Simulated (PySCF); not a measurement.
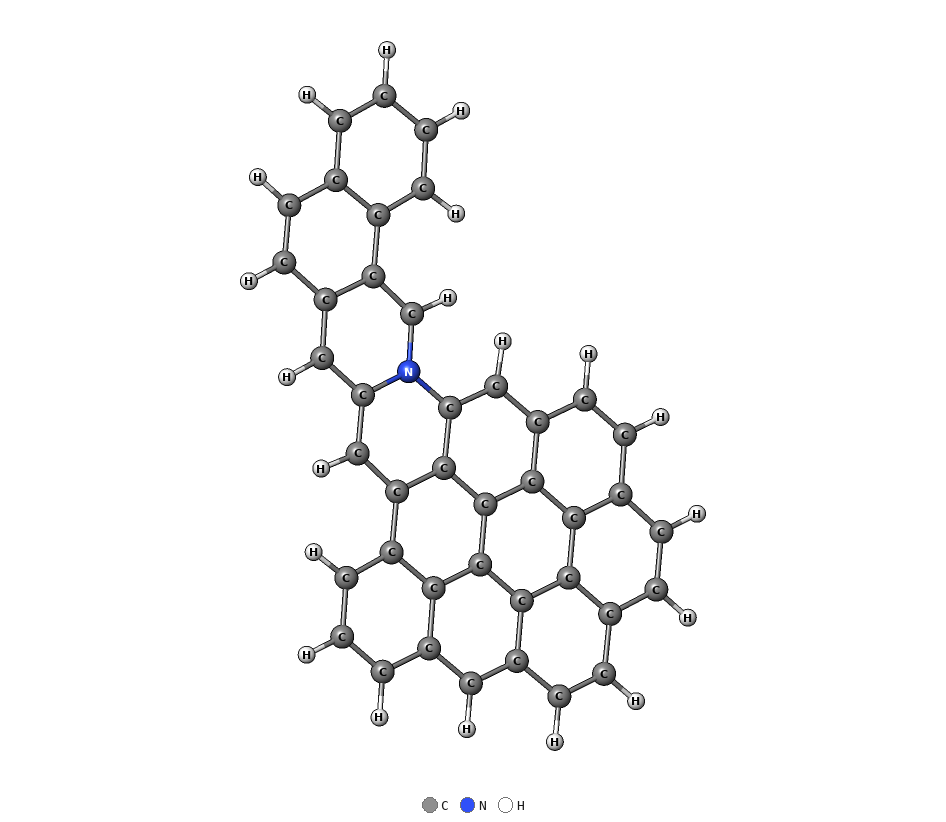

The species is neutral and a spin doublet. The geometry was computed by an optimisation with GFN2-xTB. No frequency run is at hand to confirm it as a minimum. Properties computed with PBE/6-31G*, gas phase (PySCF 2.14.0).

What does the calculation give?

The species is C₄₁H₂₀N.
- dipole moment: 4.90 D
- ⟨S²⟩ of the determinant: 0.759

The PySCF run behind this (62 atoms in its input) took 4.7 min on 2 threads of Intel Xeon Platinum 8259CL, with a peak memory of 1.5 GiB. The host was shared with other jobs, which can slow a run.
